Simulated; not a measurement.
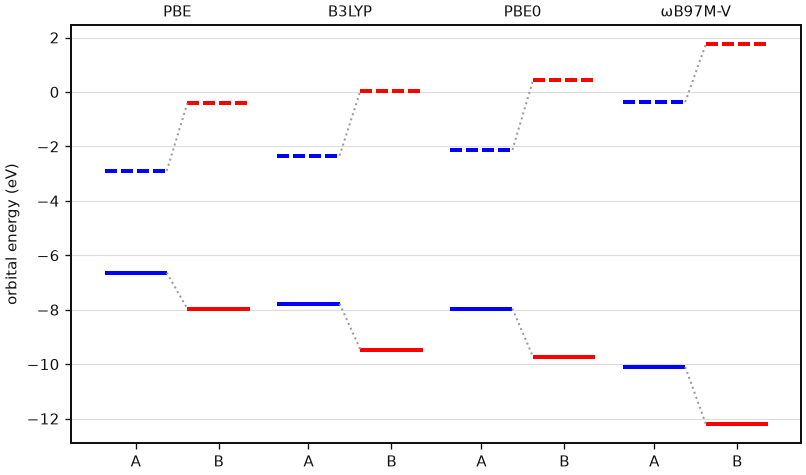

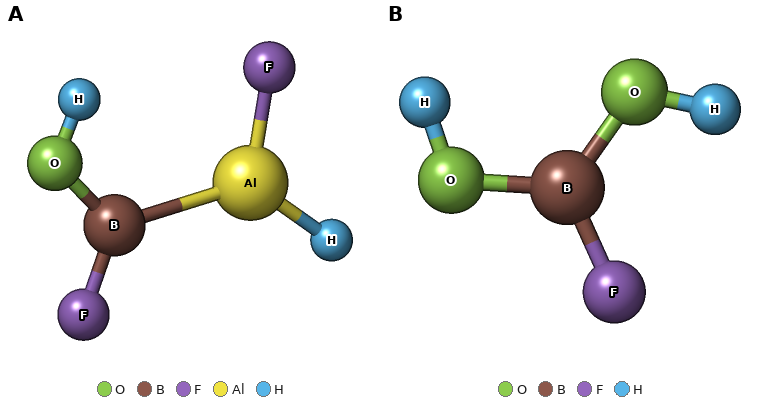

One change: A, AlBH₂OF₂ (SMILES O[B](F)[AlH][F]), becomes B, BH₂O₂F (SMILES OB(O)F). AlHF (bound through Al) on B is replaced by OH. HOMO (solid) and LUMO (dashed) computed in def2-TZVPP at PBE0-D4/def2-TZVP geometries, both minima by their frequencies, gas phase. Empty levels above zero depend strongly on the basis.

### What does the change do to HOMO and LUMO?

PBE: the HOMO falls by 1.33 eV, the LUMO rises by 2.49 eV, and the separation goes from 3.75 to 7.57 eV. B3LYP: the HOMO falls by 1.69 eV, the LUMO rises by 2.36 eV, and the separation goes from 5.44 to 9.49 eV. PBE0: the HOMO falls by 1.78 eV, the LUMO rises by 2.57 eV, and the separation goes from 5.83 to 10.18 eV. ωB97M-V: the HOMO falls by 2.11 eV, the LUMO rises by 2.14 eV, and the separation goes from 9.74 to 13.98 eV.

### Do the functionals agree on the effect?

They agree on the direction for both levels; the HOMO shift lies between −2.11 and −1.33 eV and the LUMO shift between 2.14 and 2.57 eV, while the separations themselves differ by up to 6.4 eV between functionals.

Known limits of this run: one conformer of each flexible molecule.
